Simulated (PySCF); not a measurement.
**Run report: C4H4Se2, excited-state calculation**

C4H4Se2, SMILES C=C1[Se]C=C[Se]1, computed with TDA B97-D/Sadlej pVTZ, vertical, gas phase, core orbitals frozen in the response (PySCF 2.14.0).

The geometry comes from this level: GFN2-xTB. It belongs to a series of runs on one base structure; here: B97-D/Sadlej pVTZ; 6 states, TDA; guess sap.

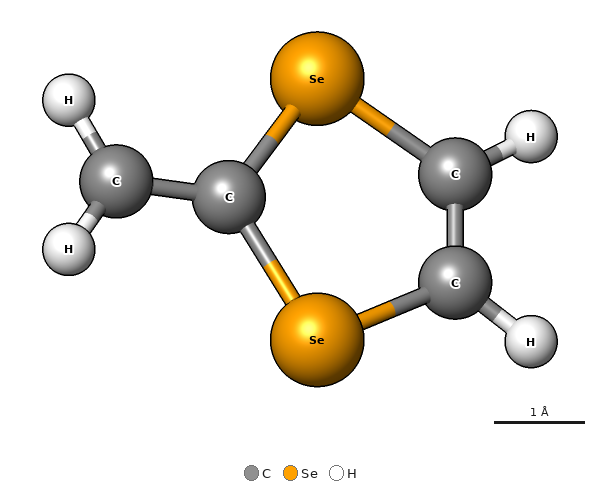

Fig. 1: The structure as given in the input (ball-and-stick view, seen at an oblique angle). Bond lengths as drawn: C–C 1.33 Å, C–H 1.08 Å and C–Se 1.88 to 1.92 Å.

## Input file
```
{"job": {"kind": "uv", "xc": "B97-D", "basis": "Sadlej pVTZ", "nstates": 6, "ntriplets": 2, "tda": true, "scf": {"guess": "sap"}}, "charge": 0, "multiplicity": 1}
C      2.261037     0.287045     0.244822
C      0.941831     0.119731     0.253952
Se     0.105742    -1.585281     0.529834
C     -1.630525    -0.867697     0.385083
C     -1.797447     0.433753     0.161067
Se    -0.297383     1.561331    -0.009395
H      2.702614     1.256759     0.087159
H      2.933410    -0.541019     0.394840
H     -2.446947    -1.564677     0.491712
H     -2.763450     0.904710     0.067161
```

The first line tells a small driver script what to run in PySCF; the rest is the geometry in Å.

Run on 1 CPU thread, shared host.

Run as:
```bash
OMP_NUM_THREADS=1 python <driver script> task.json out
```

## The program's output
```
final grid: 92472 points
cycle   1  E = -4930.9351058286  dE =  2.376e+01  |g| = 8.208e+00  |ddm| = 3.289e+02
cycle   2  E = -4900.7581915330  dE =  3.018e+01  |g| = 1.994e+01  |ddm| = 2.985e+02
cycle   3  E = -4945.3898733454  dE = -4.463e+01  |g| = 6.620e+00  |ddm| = 1.161e+02
cycle   4  E = -4959.8171888148  dE = -1.443e+01  |g| = 1.275e+00  |ddm| = 3.895e+01
cycle   5  E = -4959.8143603810  dE =  2.828e-03  |g| = 1.171e+00  |ddm| = 8.699e+00
cycle   6  E = -4960.0935240898  dE = -2.792e-01  |g| = 4.671e-01  |ddm| = 3.040e+00
cycle   7  E = -4960.1225149624  dE = -2.899e-02  |g| = 3.466e-01  |ddm| = 2.129e+00
cycle   8  E = -4960.1552178883  dE = -3.270e-02  |g| = 3.515e-02  |ddm| = 1.192e+00
cycle   9  E = -4960.1555173667  dE = -2.995e-04  |g| = 1.071e-02  |ddm| = 2.313e-01
cycle  10  E = -4960.1555339539  dE = -1.659e-05  |g| = 6.672e-03  |ddm| = 6.077e-02
cycle  11  E = -4960.1555462153  dE = -1.226e-05  |g| = 1.096e-03  |ddm| = 2.096e-02
cycle  12  E = -4960.1555464820  dE = -2.668e-07  |g| = 3.360e-04  |ddm| = 3.143e-03
cycle  13  E = -4960.1555464936  dE = -1.153e-08  |g| = 2.530e-04  |ddm| = 1.281e-03
cycle  14  E = -4960.1555465084  dE = -1.481e-08  |g| = 1.233e-04  |ddm| = 6.194e-04
cycle  15  E = -4960.1555465119  dE = -3.498e-09  |g| = 1.818e-05  |ddm| = 2.791e-04
cycle  16  E = -4960.1555465119  dE = -7.094e-11  |g| = 6.930e-06  |ddm| = 5.669e-05
converged SCF energy = -4960.1555465119

Static polarisability (au): isotropic 103.405, principal 67.649 118.257 124.310

Singlet excitations
state   eV       nm        f      main configurations
  1   2.9326    422.8   0.00054   H->L 1.00
  2   3.9567    313.4   0.03969   H->L+1 0.91
  3   4.0743    304.3   0.00001   H->L+3 0.99
  4   4.1473    299.0   0.00362   H->L+4 0.99
  5   4.3038    288.1   0.11627   H->L+2 0.88
  6   4.4533    278.4   0.00001   H->L+5 0.98

Triplet excitations (Tamm-Dancoff, eV): 2.7228 3.1444
```

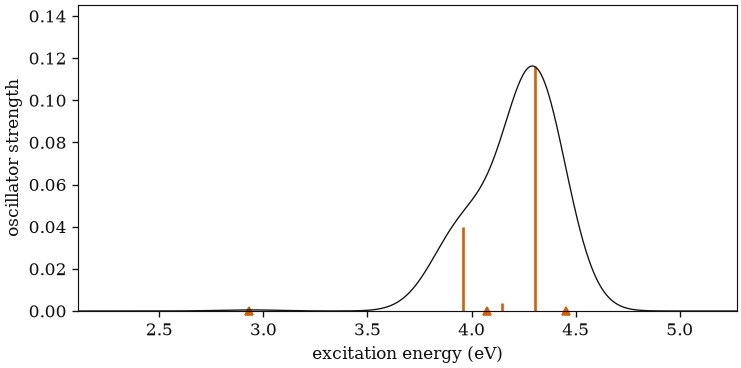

Fig. 2: Computed excitations as sticks (degenerate states added up, dark ones marked on the axis), with a Gaussian envelope of 0.35 eV full width at half maximum, scaled to the tallest. Of the 6 states the lowest lies at 2.93 eV (f = 0.001); the strongest line is at 4.30 eV, or 288 nm (f = 0.116).

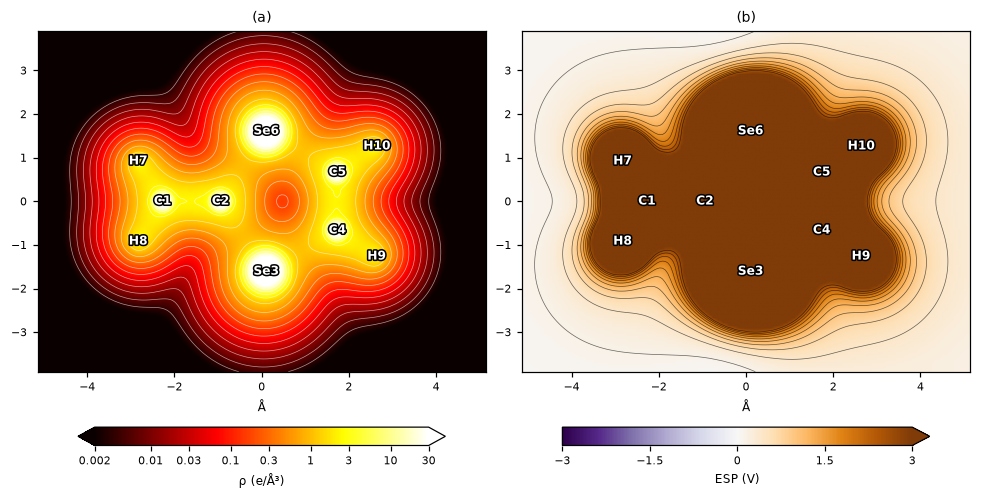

Fig. 3: (a) total electron density; (b) molecular electrostatic potential on the molecular plane. Atoms in the plane: C, Se and H. C–C (1.33 Å): ρ at the midpoint is about 2.3 e/Å³. C–Se (1.88 Å): ρ is about 1.1 e/Å³ halfway. C–H (1.08 Å): ρ is about 2 e/Å³ halfway. The potential has no marked negative region in this plane.

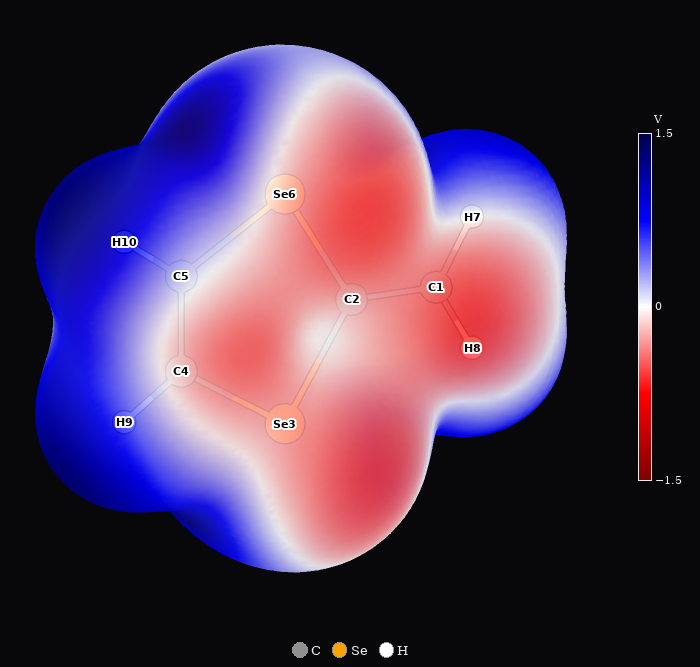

Fig. 4: The electrostatic potential painted on the density surface at 0.002 e/bohr³, seen at a tilt; red is negative and blue positive. Its dipole moment is 0.88 D.

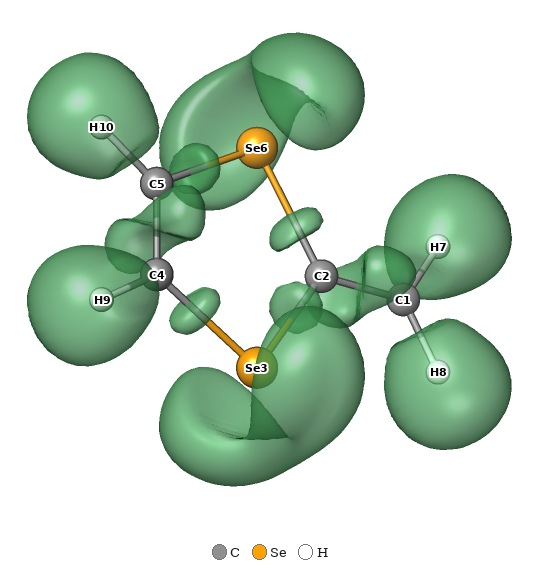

Fig. 5: Isosurface of the electron localisation function at 0.8 (green), seen at a tilt. Only the valence region is drawn (cores and ρ < 0.01 e/Å³ removed). Along the contacts the grid gives the following. C–C (1.33 Å): the ELF peaks at about 0.95 between the atoms (a double or triple bond). C–Se (1.88 Å): the ELF peaks at about 0.90 between the atoms, as expected for localised, shared-pair bonding.

## Summary

| quantity | value |
| --- | --- |
| outcome | converged |
| total energy | −4960.155547 hartree |
| HOMO | −4.57 eV |
| LUMO | −1.72 eV |
| dipole moment | 0.88 D |
| mean polarisability | 103.41 a.u. |
| lowest singlet excitation | 2.93 eV |
| wall time | 78 s |
| peak memory | 0.89 GiB |

Settings chosen away from the usual ones: B97-D/Sadlej pVTZ; 6 states, TDA; guess sap. Spin–orbit coupling is left out, which matters for the heavy atoms.

Hardware used: one thread of Arm Neoverse V2. The machine was shared with other jobs.
